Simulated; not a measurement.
**Te3As2 (quintuple layer): the gap up the ladder of methods**

Aim: the gap of Te3As2 (quintuple layer) at several levels of theory on one structure, with the time that each takes.

Calculated with an electronic-structure code; density functionals, hybrids and G0W0, plane waves, PAW.

## Step 1: Set-up

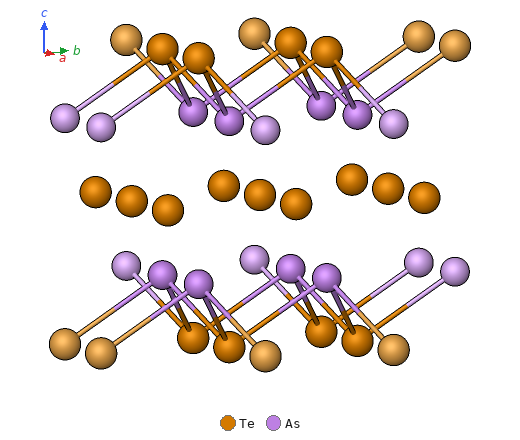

The starting structure, seen from the side, with the c axis up (tellurium orange, arsenic purple). 2×2×1 cells are drawn. Some periodic images of atoms are drawn too.

The cell holds 5 atoms: 3 Te and 2 As. Cell: a = 4.068 Å, b = 4.068 Å, c = 37.100 Å, α = 90.0°, β = 90.0°, γ = 120.0°. Vacuum lies along c.

The structure was relaxed with PBE. The runs that relaxed it are not among those shown. Spin-orbit coupling is left out unless a step names it. The Coulomb interaction is cut off across the vacuum.

The logs state that the PAW files were generated under PBE.

## Step 2: PBE on the 6×6×1 mesh

Levels along a band path and on the mesh show where this functional puts the band edges.

This step: DFT, PBE, plane waves, PAW; PAW set soft_1.

input.yaml reads:

```yaml
crystal:
  lattice:
    - [4.0679918065, 0.0, 0.0]
    - [-2.0339959032, 3.5229842468, 0.0]
    - [0.0, 0.0, 37.1]
  atoms:
    - { symbol: Te, position: [0.0, 0.0, 0.5] }
    - { symbol: As, position: [0.3333333333, 0.6666666667, 0.5501909022] }
    - { symbol: As, position: [0.6666666667, 0.3333333333, 0.4498090978] }
    - { symbol: Te, position: [0.6666666667, 0.3333333333, 0.5934760859] }
    - { symbol: Te, position: [0.3333333333, 0.6666666667, 0.4065239141] }
  periodic: [true, true, false]
kpoints:
  mp_grid: { grid: [6, 6, 1] }
  band_path:
    path:
      - [0, 0, 0]
      - [0.5, 0, 0]
      - [0.3333333333333, 0.3333333333333, 0]
      - [0, 0, 0]
    npoints: 10
hamiltonian:
  xc: pbe
  pseudopotentials: { kind: paw, paw: { folder: soft_1 } }
scf:
  occupations: { method: fermi_dirac, width: 0.02 }
  n_extra_bands: 5
output:
  eigenvalues: true
  write_density: true
  write_potential: true
  elf: true
  volumetric_format: npy
```

Launch:

```sh
dft run input.yaml --threads 4 --pin off --max-ram 17510MiB --backend cpu --events-out ev --progress --plain --runs-dir out
```

Numbers of over 12 decimals in the logs are rounded to 6 here.

Log:

```text
scf.n_extra_bands = 5 over 39 filled bands (N_el = 78.0): the run solves 44 bands
Engine: dft, aarch64-unknown-linux-gnu
Pseudopotentials: kind: paw
Pseudopotential: Te, paw, valence charge 16, recommended cutoff 420 eV (normal), soft_1/Te.paw
Pseudopotential: As, paw, valence charge 15, recommended cutoff 420 eV (normal), soft_1/As.paw
Functional definition: PBE
  parameter kappa = 0.804
  parameter beta = 0.066725
  exchange = pbe_x(kappa = kappa, mu = beta*pi^2/3)
  correlation = pbe_c(beta = beta)
Crystal: 5 atoms, lattice volume = 531.698 Å³
Basis set: ecut = 420 eV, 10407 PW (Γ)
Bands: 44, of which v1, the nominal top of the filled ones, is band 39 counted from 1 (38 counted from 0)
Symmetry: 12 space group operations
Space group: P-3m1 (ITA 164), of the structure as read, at distance tolerance 8.1e-5 Å
k-points: 7 of 36
Non-local potential: Te, projectors of the file, l = 0: 2, l = 1: 2, l = 2: 2, l = 3: 1
Non-local potential: As, projectors of the file, l = 0: 2, l = 1: 2, l = 2: 3, l = 3: 1
PAW form: soft (Blöchl's): semilocal exchange-correlation on the pseudo side does not see the compensation charge
PAW one-centre angular grid: Te, 590 points (default); XC on 64 Gauss nodes
PAW one-centre angular grid: As, 590 points (default); XC on 64 Gauss nodes
Initial density: superposition of atomic densities (neutral atoms: chi_scale 0, normalization atom)
Initial wavefunctions: pseudopotential atomic-orbital guess
Functional: x = pbe(κ = 0.804, μ = 0.219515), c = pbe(β = 0.066725)
iter 1 solved again at ethr=5.21e-4 eV; its pass at ethr=3.10e-3 eV (dr2=4.07e-1 eV) is discarded
SCF iter   1: F=—  HF=-30652.456487 eV  |F-HF|=—  |Δ(HF+E_count)|=         —  Δρ=7.77e-3  dr2=4.12e-1  ethr=5.21e-4  ⟨swp⟩=2.0  Hψ=2151  notcnv=0
preconditioner: auto → Resta (q_TF=auto, 1.981 Å⁻¹)  ε∞=2.2  [insulator: Δε(μ)=0.883 eV  Ē_g=7.665 eV  σ=0.020 eV  W_gap=1.00  n_scr=88 (ndim 8)  ℏωp=8.5 eV  f_vac=0.707  D(μ)=0.00/eV (n_scr^D=0)  ε∞_Penn≈2.2  vacuum switching on, ρ_ref=4.3e-3 e/Å³]
SCF iter   2: F=—  HF=-30652.444869 eV  |F-HF|=—  |Δ(HF+E_count)|=   1.16e-2  Δρ=4.33e-3  dr2=2.87e-1  ethr=5.21e-4  ⟨swp⟩=4.0  Hψ=465  notcnv=0
SCF iter   3: F=—  HF=-30652.456258 eV  |F-HF|=—  |Δ(HF+E_count)|=   1.14e-2  Δρ=3.25e-3  dr2=3.62e-1  ethr=3.68e-4  ⟨swp⟩=4.0  Hψ=523  notcnv=0
SCF iter   4: F=—  HF=-30652.426959 eV  |F-HF|=—  |Δ(HF+E_count)|=   2.93e-2  Δρ=9.53e-4  dr2=4.93e-3  ethr=3.68e-4  ⟨swp⟩=3.3  Hψ=461  notcnv=0  defer=6
SCF iter   5: F=—  HF=-30652.427396 eV  |F-HF|=—  |Δ(HF+E_count)|=   4.37e-4  Δρ=2.02e-4  dr2=2.10e-4  ethr=6.32e-6  ⟨swp⟩=2.9  Hψ=465  notcnv=0  defer=6
SCF iter   6: F=—  HF=-30652.427473 eV  |F-HF|=—  |Δ(HF+E_count)|=   7.69e-5  Δρ=5.22e-5  dr2=1.24e-5  ethr=2.69e-7  ⟨swp⟩=3.7  Hψ=605  notcnv=0  defer=6
SCF iter   7: F=—  HF=-30652.427451 eV  |F-HF|=—  |Δ(HF+E_count)|=   2.12e-5  Δρ=1.42e-5  dr2=1.03e-6  ethr=1.58e-8  ⟨swp⟩=3.0  Hψ=666  notcnv=0  defer=6
SCF iter   8: F=-30652.427453 eV  HF=-30652.427453 eV  |F-HF|=4.14e-8  |Δ(HF+E_count)|=   1.32e-6  Δρ=3.39e-6  dr2=6.26e-8  ethr=1.28e-10  ⟨swp⟩=9.7  Hψ=1316  notcnv=0
SCF 1 converged in 8 iterations: F = -30652.427453 eV  dr2 = 6.26e-8
[...]
NSCF: frozen V_eff on 31 k-points
WARN: The output density's exchange-correlation potential varies sharply where the density is thin. Do not read a vacuum level from v_tot or v_xc, or from such a field of the output density. On a cell that repeats whose density bears no net charge and no dipole along the vacuum's axis use v_es (v_loc + v_h of the components); under efield.dipole_correction with no amplitude use v_es + v_field, which holds any externa [...]
SCF converged after 8 iterations
Free energy (F): -30652.427453 eV
Harris-Foulkes:  -30652.427453 eV  (|F-HF|=4.14e-8)
Internal energy: -30652.427453 eV  (E = F + TS)
E sigma→0 (E₀):  -30652.427453 eV
Fermi energy:    -4.561750 eV
--- Per-component energies (eV) ---
  E_band       = -2350.977931
  E_kinetic    = 704.757602
  E_local      = -252293.746675  (includes V_loc(G=0)·N_el)
  E_nonlocal   = -588.991443
  E_hartree    = 125843.275477
  E_xc         = -505.655695
  E_vxc        = -449.648086  (∫ρ·V_xc dr)
  E_paw        = -18038.788520  (= ΣΔE_a)
  E_vpaw       = -1409.883062  (= ΣTr[D̂ρ^β])
  E_aug_tail   = 0.000256  (compensation charges beyond the density's cutoff)
  E_ewald      = 114226.721545
  E_smearing   = -0.000000  (= −TS)
  E_closure    = 0.000000  (closes the sum)
  Σ components = -30652.427453   (vs F -30652.427453, Δ=0.00e0)
--- Band table (eV; the first three rows and the last of 7) ---
  k-point 0: bands = [... 35 lower, -6.1273, -5.6531, -5.3035, -5.3035, -4.1545, -3.8460, -3.8460, -2.6363, ... 1 higher]
  k-point 1: bands = [... 35 lower, -6.6905, -5.5354, -5.1784, -5.0048, -3.8454, -3.4973, -3.3455, -2.2835, ... 1 higher]
  k-point 2: bands = [... 35 lower, -7.1146, -6.1664, -5.6087, -5.4288, -3.6901, -3.1676, -3.0231, -1.7435, ... 1 higher]
  k-point 6: bands = [... 35 lower, -7.9119, -6.4029, -5.5028, -5.5028, -3.4061, -2.7860, -2.7860, -1.4020, ... 1 higher]
```

It took 6.7 s on 4 threads of Arm Neoverse V2, shared host; peak memory 0.96 GiB.

Numbers from this step:

```
filled bands                    : 39
gap                             : 0.6528 eV
valence top at                  : k = (0.100, 0.100, 0.000)
conduction bottom at            : k = (0.100, 0.000, 0.000)
least direct gap                : 0.7360 eV
cell height                     : 37.1 Å
thickness between outer atoms   : 6.936 Å
ionisation potential (top face) : 4.901 eV
electron affinity (top face)    : 4.248 eV
```

Over mesh and path the gap is 0.653 eV, from k = (0.100, 0.100, 0.000) to k = (0.100, 0.000, 0.000). The least direct gap found is 0.736 eV, at k = (0.100, 0.000, 0.000). On the 6×6×1 mesh alone the same run gives 0.850 eV, so that mesh misses an edge of PBE: 0.850 − 0.653 = +0.197 eV. The program's warnings for this run: xc potential rough in thin density.

## Step 3: PBE+SOC on the 6×6×1 mesh

This run has two-component orbitals with spin-orbit coupling.

This step: DFT, PBE with spin-orbit coupling, plane waves, PAW; PAW set soft_1.

Changes to input.yaml since step 2:

```diff
@@ -23,11 +23,10 @@
   xc: pbe
-  pseudopotentials: { kind: paw, paw: { folder: soft_1 } }
+  pseudopotentials: { kind: paw_fr, paw: { folder: soft_1 } }
 scf:
   occupations: { method: fermi_dirac, width: 0.02 }
-  n_extra_bands: 5
+  n_extra_bands: 10
+magnetization:
+  noncollinear: true
+  spin_orbit: true
 output:
   eigenvalues: true
-  write_density: true
-  write_potential: true
-  elf: true
-  volumetric_format: npy
```

Log:

```text
[...]
non-collinear run that drives no moment, with spin-orbit: no starting moment large enough to seed its density (crystal.atoms[].spin), no starting occupations that ask for one, no magnetisation constraint and no magnetic field, so the semilocal B_xc is pinned to zero
Crystal: 5 atoms, lattice volume = 531.698 Å³
Basis set: ecut = 420 eV, 10407 PW (Γ)
Bands: 88, of which v1, the nominal top of the filled ones, is band 78 counted from 1 (77 counted from 0)
Symmetry: 12 space group operations + 12 with time reversal
[...]
k-points: 7 of 36
Projection manifold: j_resolved (fully-relativistic pseudo-atomic orbitals)
[...]
SCF iter   1: F=—  HF=-30660.864685 eV  |F-HF|=—  |Δ(HF+E_count)|=         —  Δρ=7.68e-3  dr2=4.10e-1  dr2_m=0.00e0 (ungated)  ethr=5.23e-4  |M|=0.00e0 ∫|m|=0.00e0 μB  |m|>n=0.0e0 m-floor=0.0e0 τ_xc=0.0e0  β_m=0.30  ⟨swp⟩=2.3  Hψ=2264  notcnv=0
[...]
site 1: m = (+0.0000, +0.0000, +0.0000) μB, |m| = 0.0000 μB  (R = 1.17 Å)
  site 2: m = (+0.0000, +0.0000, +0.0000) μB, |m| = 0.0000 μB  (R = 1.17 Å)
  site 3: m = (+0.0000, +0.0000, +0.0000) μB, |m| = 0.0000 μB  (R = 1.17 Å)
  site 4: m = (+0.0000, +0.0000, +0.0000) μB, |m| = 0.0000 μB  (R = 1.17 Å)
Free energy (F): -30660.835080 eV
[...]
Internal energy: -30660.835080 eV  (E = F + TS)
E sigma→0 (E₀):  -30660.835080 eV
Entropy (-TS):   -0.000000 eV (-0.000 meV/atom)
Fermi energy:    -4.572831 eV
[...]
--- Band table (eV; the first three rows and the last of 7) ---
  k-point 0: bands = [... 74 lower, -5.3007, -5.3007, -4.9988, -4.9988, -4.2869, -4.2869, -3.9026, -3.9026, ... 6 higher]
  k-point 1: bands = [... 74 lower, -5.1748, -5.1748, -4.8946, -4.8946, -3.9198, -3.9198, -3.4636, -3.4636, ... 6 higher]
  k-point 2: bands = [... 74 lower, -5.6418, -5.6418, -5.2592, -5.2592, -3.7205, -3.7205, -3.1113, -3.1113, ... 6 higher]
  k-point 6: bands = [... 74 lower, -5.5273, -5.5273, -5.4823, -5.4823, -3.4039, -3.4039, -2.8544, -2.8544, ... 6 higher]
[key lines of the parts left out:]
SCF converged after 8 iterations
Magnetization: |M| = 0.0000 μB,  M = (+0.0000, +0.0000, +0.0000) μB
```

Run time: 91 s. Hardware: 4 threads; peak memory 3 GiB; 6 min of CPU time.

Numbers from this step:

* filled bands: 78
* gap: 0.5687 eV
* valence top at: k = (0.200, 0.000, 0.000)
* conduction bottom at: Γ
* least direct gap: 0.6286 eV
* cell height: 37.1 Å
* thickness between outer atoms: 6.936 Å
* ionisation potential (top face): 4.856 eV
* electron affinity (top face): 4.287 eV

Over mesh and path the gap is 0.569 eV, from k = (0.200, 0.000, 0.000) to k = Γ. The least direct gap found is 0.629 eV, at k = (0.100, 0.000, 0.000). PBE+SOC against PBE: 0.569 − 0.653 = −0.084 eV. Mesh, set of files and cutoff are the same, but the valence top and conduction bottom lie at other k points, so this need not be the shift of one pair of states.

## Step 4: HSE06 on the 3×3×1 mesh

HSE06 mixes in a quarter of exact exchange at short range.

This step: DFT, HSE06, plane waves, PAW; PAW set soft_1.

input.yaml, the sections that differ from step 3:

```yaml
kpoints:
  mp_grid: { grid: [3, 3, 1] }
  band_path:
    path:
      - [0.0, 0.0, 0.0]
      - [0.5, 0.0, 0.0]
      - [0.3333333333, 0.3333333333, 0.0]
      - [0.1, 0.1, 0.0]
      - [0.1, 0.0, 0.0]
    npoints: 1
hamiltonian:
  xc: hse06
  pseudopotentials: { kind: paw, paw: { folder: soft_1 } }
scf:
  occupations: { method: fixed }
  n_extra_bands: 5
  convergence: { dr2_threshold: 1.0e-10 }
# crystal, output: as in step 3
# magnetization: removed
```

Log:

```text
[...]
davidson cushion auto → on  (no smearing: the cushion is to keep the highest requested band from converging to the state above it; pin scf.eigensolver.cushion to override)
Crystal: 5 atoms, lattice volume = 531.698 Å³
Basis set: ecut = 420 eV, 10407 PW (Γ)
Bands: 44, of which v1, the nominal top of the filled ones, is band 39 counted from 1 (38 counted from 0)
Symmetry: 12 space group operations
[...]
k-points: 3 of 9
[...]
Internal energy: -30667.669312 eV  (E = F + TS)
E sigma→0 (E₀):  -30667.669312 eV
Fermi energy:    -5.701230 eV
[...]
--- Band table (eV) ---
  k-point 0: bands = [... 35 lower, -6.5373, -5.9004, -5.7012, -5.7012, -3.9690, -3.8239, -3.8239, -2.4417, ... 1 higher]
  k-point 1: bands = [... 35 lower, -7.6491, -6.6301, -5.9164, -5.8427, -3.5476, -3.0662, -2.8713, -1.4365, ... 1 higher]
  k-point 2: bands = [... 35 lower, -8.5665, -6.8715, -5.8652, -5.8652, -3.2574, -2.6078, -2.6078, -1.1185, ... 1 higher]
  the weakly bound empty levels are not read free of the cell's end (exact_exchange)
[key lines of the parts left out:]
Free energy (F): -30667.669312 eV
```

The job ended after 87 s (4 threads; peak memory 4 GiB; 5.2 min of CPU time).

This step gave:

- gap: 0.9983 eV
- valence top at: k = (0.100, 0.100, 0.000)
- conduction bottom at: k = (0.100, 0.000, 0.000)
- least direct gap: 1.072 eV
- ionisation potential (top face): 5.181 eV
- electron affinity (top face): 4.183 eV
- exact-exchange fraction: 0.25

Over mesh and listed points the gap is 0.998 eV, from k = (0.100, 0.100, 0.000) to k = (0.100, 0.000, 0.000). The least direct gap found is 1.072 eV, at k = (0.100, 0.000, 0.000). On the 3×3×1 mesh alone the same run gives 1.732 eV, so that mesh misses an edge of HSE06: 1.732 − 0.998 = +0.734 eV. HSE06 against PBE: 0.998 − 0.653 = +0.345 eV. The runs also differ in mesh (6×6×1 and 3×3×1), so how much of this comes from the functional alone is not known.

## Step 5: PBE0 on the 3×3×1 mesh

PBE0 mixes in a quarter of exact exchange at all distances.

This step: DFT, PBE0, plane waves, PAW; PAW set soft_1.

Changes to input.yaml since step 4:

```diff
@@ -23,3 +23,3 @@
 hamiltonian:
-  xc: hse06
+  xc: pbe0
   pseudopotentials: { kind: paw, paw: { folder: soft_1 } }
@@ -28,4 +28,7 @@
   n_extra_bands: 5
-  convergence: { dr2_threshold: 1.0e-10 }
 output:
   eigenvalues: true
+  write_density: true
+  write_potential: true
+  elf: true
+  volumetric_format: npy
```

Log:

```text
[...]
Crystal: 5 atoms, lattice volume = 531.698 Å³
Basis set: ecut = 420 eV, 10407 PW (Γ)
Bands: 44, of which v1, the nominal top of the filled ones, is band 39 counted from 1 (38 counted from 0)
Symmetry: 12 space group operations
[...]
k-points: 3 of 9
[...]
SCF iter   7: F=-30652.544418 eV  HF=-30652.544423 eV  |F-HF|=4.95e-6  |Δ(HF+E_count)|=   2.37e-5  Δρ=8.35e-5  dr2=2.34e-5  ethr=2.71e-7  ⟨swp⟩=4.0  Hψ=389  notcnv=0
[...]
Internal energy: -30664.979829 eV  (E = F + TS)
E sigma→0 (E₀):  -30664.979829 eV
Fermi energy:    -6.009277 eV
[...]
--- Band table (eV) ---
  k-point 0: bands = [... 35 lower, -6.8861, -6.2161, -6.0093, -6.0093, -3.6543, -3.5258, -3.5258, -2.0950, ... 1 higher]
  k-point 1: bands = [... 35 lower, -8.0154, -6.9545, -6.2307, -6.1563, -3.2370, -2.7539, -2.5550, -1.0791, ... 1 higher]
  k-point 2: bands = [... 35 lower, -8.9487, -7.1868, -6.1755, -6.1755, -2.9391, -2.2934, -2.2934, -0.7624, ... 1 higher]
  the weakly bound empty levels are not read free of the cell's end (exact_exchange)
[key lines of the parts left out:]
Free energy (F): -30664.979829 eV
```

Elapsed: 98 s, on 4 threads; peak memory 4 GiB; 5.9 min of CPU time.

Numbers from this step:

| Quantity | Value |
| --- | --- |
| gap | 1.305 eV |
| valence top at | k = (0.100, 0.100, 0.000) |
| conduction bottom at | k = (0.100, 0.000, 0.000) |
| least direct gap | 1.361 eV |
| ionisation potential (top face) | 5.344 eV |
| electron affinity (top face) | 4.039 eV |
| exact-exchange fraction | 0.25 |

Over mesh and listed points the gap is 1.305 eV, from k = (0.100, 0.100, 0.000) to k = (0.100, 0.000, 0.000). The least direct gap found is 1.361 eV, at k = (0.100, 0.000, 0.000). On the 3×3×1 mesh alone the same run gives 2.355 eV, so that mesh misses an edge of PBE0: 2.355 − 1.305 = +1.050 eV. PBE0 against HSE06: 1.305 − 0.998 = +0.307 eV, with the same mesh, files and cutoff, and both edges at the same k points. The program's warnings for this run: xc potential rough in thin density.

## Step 6: G0W0@PBE, 6×6×1 mesh, 632 empty bands, screening to 65 eV, PAW set soft_1 files

G0W0 replaces the xc potential by a self-energy built once from the orbitals of the start. Levels are corrected in the window of bands that the input names, at points of the mesh.

This step: G0W0 on PBE, plane waves, PAW; PAW set soft_1.

input.yaml reads:

```yaml
crystal:
  lattice:
    - [4.0679918065, 0.0, 0.0]
    - [-2.0339959032, 3.5229842468, 0.0]
    - [0.0, 0.0, 37.1]
  atoms:
    - { symbol: Te, position: [0.0, 0.0, 0.5] }
    - { symbol: As, position: [0.3333333333, 0.6666666667, 0.5501909022] }
    - { symbol: As, position: [0.6666666667, 0.3333333333, 0.4498090978] }
    - { symbol: Te, position: [0.6666666667, 0.3333333333, 0.5934760859] }
    - { symbol: Te, position: [0.3333333333, 0.6666666667, 0.4065239141] }
  periodic: [true, true, false]
kpoints:
  mp_grid: { grid: [6, 6, 1] }
hamiltonian:
  xc: pbe
  pseudopotentials: { kind: paw, paw: { folder: soft_1 } }
scf:
  occupations: { method: fixed }
  convergence: { dr2_threshold: 1.0e-10 }
gw:
  n_empty_bands: 632
  ecut_chi: 65.0
  qp_bands: [v2, c2]
  qp_kpoints: band_edges
  screening: { model: contour_deformation }
```

Log:

```text
[...]
Crystal: 5 atoms, lattice volume = 531.698 Å³
Basis set: ecut = 420 eV, 10407 PW (Γ)
Bands: 47, of which v1, the nominal top of the filled ones, is band 39 counted from 1 (38 counted from 0)
Symmetry: 12 space group operations
[...]
k-points: 7 of 36
[...]
1    41     -3.4970   -11.1648    -2.7047   -14.0396  0.6997    -3.3258    -3.3268  root
[...]
6    38     -5.5025   -14.6717     1.0127   -13.5402  0.6971    -5.6219    -5.6213  root
     6    39     -5.5025   -14.6717     1.0127   -13.5402  0.6971    -5.6219    -5.6213  root
     6    40     -3.4058    -9.6482    -3.1483   -12.9499  0.7051    -3.2515    -3.2524  root
     6    41     -2.7857   -10.2681    -3.3332   -13.7840  0.6857    -2.6012    -2.6030  root
[key lines of the parts left out:]
SCF converged after 12 iterations
Free energy (F): -30652.427453 eV
Fermi energy:    -5.004499 eV
```

Wall time 8.7 min (4 threads); peak memory 5.5 GiB.

Numbers from this step:

```yaml
bands_summed: 671
plane_waves_in_the_screening_matrix: 655
g0w0_gap_over_the_corrected_points: 1.152 eV
k_of_the_valence_top: 0, 0.1667, 0
k_of_the_conduction_bottom: 0, 0, 0
starting_gap_on_the_mesh: 0.8503 eV
z_at_the_valence_top: 0.7058
z_at_the_conduction_bottom: 0.7201
least_direct_g0w0_gap_over_the_corrected_points: 1.421 eV
```

Over all 7 irreducible mesh points the G0W0 gap is 1.152 eV, from k = (0.000, 0.167, 0.000) to k = Γ. The PBE gap of this run on the mesh is 0.850 eV. The two states that bound the G0W0 gap lie that far apart at the start, so the correction of the gap is 1.152 − 0.850 = +0.302 eV.

[end of part 1 of 2]

[Paths, hosts, dates, memory and timing lines, banners, echoed tables and standing remarks are left out of the program output.]

[Logs are printed without paths, hosts, clocks, repeated set-up lines and the standing remarks that a program may print on its own settings, such as how far it seeks lower states.]

[Runs of the session that timed out or met a known fault of the program may be left out.]

[Cells called generated may have been cut or substituted from an entry of the Crystallography Open Database or the Materials Project.]

[Hosts, paths, dates, database ids (printed as entryN), source tags and the programs' standing remarks are cut or masked in the printed files.]
